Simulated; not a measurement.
A series of calculations on Si2PH7O

Part 1: Relaxation

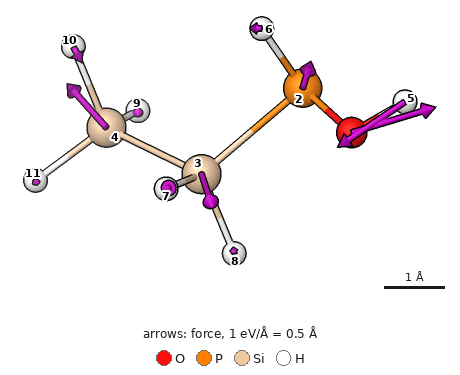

Starting geometry of Si2PH7O with the computed forces as purple arrows. Style: ball-and-stick. Shown at a tilt.

The run was meant to prepare an end point of a later path (torsion) calculation, from a guessed geometry; whether the relaxed structure still is that end point isn't judged here.

Theory: RKS PBE0-D4/6-31G*. Set-up: no spin polarisation; force threshold 0.015 eV/Å; at most 40 steps.

**What follows when this structure is relaxed?**

It isn't relaxed: the largest force vector, on the O atom, is 3.17 eV/Å. The final displacements follow the starting forces only in part (cosine between the two patterns 0.42). The energy falls by 36.9 kJ/mol in 6 geometry steps. The largest force component goes from 2.6 to 0.0096 eV/Å. The largest move after the best rigid fit is that of an H atom, 0.37 Å. Largest moves by element: H 0.37 Å, O 0.26 Å, Si 0.08 Å, P 0.07 Å. Among the contacts that change: Si–Si 2.223 → 2.341 Å, H–O 1.037 → 0.966 Å, H–Si 1.545 → 1.492 Å, P–Si 2.229 → 2.266 Å. Bond angles that change, for instance: Si–Si–H 115.9° → 110.5°, H–Si–H 103.2° → 108.3°, Si–P–H 97.8° → 94.1°. Among other motions, groups turn about O–P by about 40°. Cost: 15 s on 1 thread of AMD EPYC 9R45 96-Core Processor (Zen 5) (shared host), peak memory 0.2 GiB.

Part 2: Relaxation

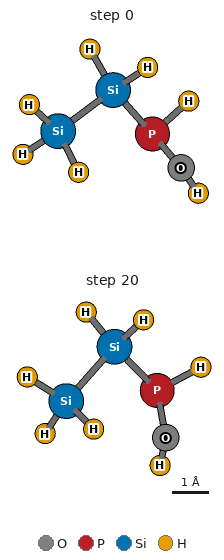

The structure of Si2PH7O before (top) and after (bottom) a relaxation, at one scale.

Style: ball-and-stick. Shown at a tilt.

The run was meant to prepare an end point of a later path (torsion) calculation, from a guessed geometry; whether the relaxed structure still is that end point isn't judged here.

Computed with an electronic-structure code, RKS PBE0-D4/6-31G*. (no spin polarisation; force threshold 0.015 eV/Å; at most 40 steps)

Q: What changed between the two?

A: The energy falls by 9.04 kcal/mol in 18 accepted moves (20 points after the start). Largest force component: 2.6 eV/Å at the start, 0.014 eV/Å at the end. The line search rejected the trial steps at points 4, 13 of the run, counted from 0. The forces were under the threshold at step 11 (counted from 0), but the run went on from there. An H atom moves most after the best rigid fit: 1.11 Å. Largest moves by element: H 1.11 Å, O 0.47 Å, P 0.28 Å, Si 0.27 Å. Among the contacts that change: Si–Si 2.223 → 2.337 Å, H–O 1.037 → 0.966 Å, H–Si 1.545 → 1.493 Å, P–Si 2.229 → 2.275 Å. Bond angles that change, for instance: P–Si–Si 111.9° → 104.5°, H–Si–H 103.2° → 109.0°, P–Si–H 108.7° → 114.0°. Among other motions, groups turn about O–P by about 40°, P–Si by about 30°. Cost: 41 s on 1 thread of AMD EPYC 9R45 96-Core Processor (Zen 5), on a shared host, peak memory 0.2 GiB.

Part 3: Path

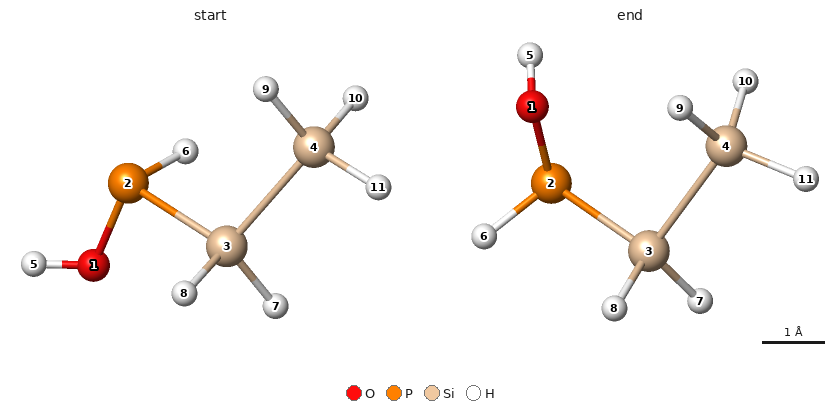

The two relaxed end points of a path for Si2PH7O. A ball-and-stick model, seen from a free direction.

Level of theory: RKS PBE0-D4/6-31G*.

The input:
```yaml
crystal:
  periodic: [false, false, false]
  atoms:
    - { symbol: O, position_ang: [1.434391, 2.22589, -1.310331] }
    - { symbol: P, position_ang: [-0.066583, 1.524481, -1.001585] }
    - { symbol: Si, position_ang: [0.627298, -0.430087, -0.088758] }
    - { symbol: Si, position_ang: [-1.166841, -1.472888, 0.993956] }
    - { symbol: H, position_ang: [1.412192, 2.588566, -2.205551] }
    - { symbol: H, position_ang: [-0.348352, 2.131051, 0.25802] }
    - { symbol: H, position_ang: [1.755314, -0.216485, 0.864679] }
    - { symbol: H, position_ang: [1.117622, -1.300219, -1.196831] }
    - { symbol: H, position_ang: [-2.277344, -1.73088, 0.033935] }
    - { symbol: H, position_ang: [-1.686159, -0.604264, 2.088971] }
    - { symbol: H, position_ang: [-0.736138, -2.772066, 1.583896] }
basis:
  gaussian: { orbitals: "6-31G*" }
hamiltonian:
  xc: pbe0
  dispersion: d4
neb:
  order_check: false
  images: 5
  f_tol: 0.05
  max_iterations: 60
  initial_path: idpp
  final_atoms:
    - { symbol: O, position_ang: [-0.50493589, 1.65093707, -1.15751397] }
    - { symbol: P, position_ang: [0.97861789, 1.68123281, -0.34546536] }
    - { symbol: Si, position_ang: [1.08254531, -0.53261992, 0.16992646] }
    - { symbol: Si, position_ang: [-1.11407739, -1.10828462, 0.72075586] }
    - { symbol: H, position_ang: [-1.02471295, 2.40558929, -0.85163149] }
    - { symbol: H, position_ang: [1.84753444, 1.62862437, -1.4746591] }
    - { symbol: H, position_ang: [1.99616965, -0.69567215, 1.33929424] }
    - { symbol: H, position_ang: [1.60427996, -1.39059912, -0.93506709] }
    - { symbol: H, position_ang: [-1.95492821, -1.20688506, -0.50138213] }
    - { symbol: H, position_ang: [-1.68935904, -0.07109568, 1.62347863] }
    - { symbol: H, position_ang: [-1.15573376, -2.41812799, 1.43266495] }
```

Command:
```bash
dft run input.yaml --threads 1 --pin off --max-ram 2048MiB --backend cpu --events-out ev --progress --plain --runs-dir out
```

Question: What barrier does the band find between them, and by what path?

Answer: Forward barrier 2.40 kcal/mol, backward barrier 2.68 kcal/mol, with image 3 at the top; the reaction energy is −0.28 kcal/mol. The motion is a rotation about the P2–Si3 bond by about 160°. No bond forms or breaks between the ends. The band is converged. At the top, the vibrational analysis gives one imaginary mode (75i cm⁻¹), as a transition state must have.

Energies of the converged images:

```csv
image,path (Å),E (kcal/mol)
0,0.00,0.00
1,0.83,0.51
2,1.67,1.73
3,2.50,2.40
4,3.76,1.16
5,5.02,0.12
6,6.28,-0.28
```

The geometry at the top of the path:

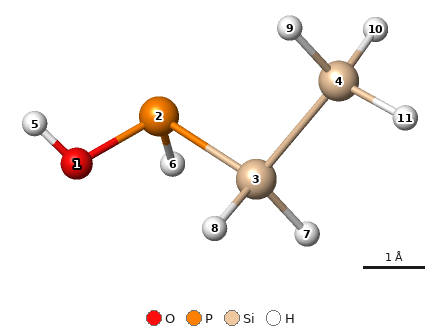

Cost: 93 s on 1 thread of AMD EPYC 9R45 96-Core Processor (Zen 5), on a shared host, peak memory 0.2 GiB.
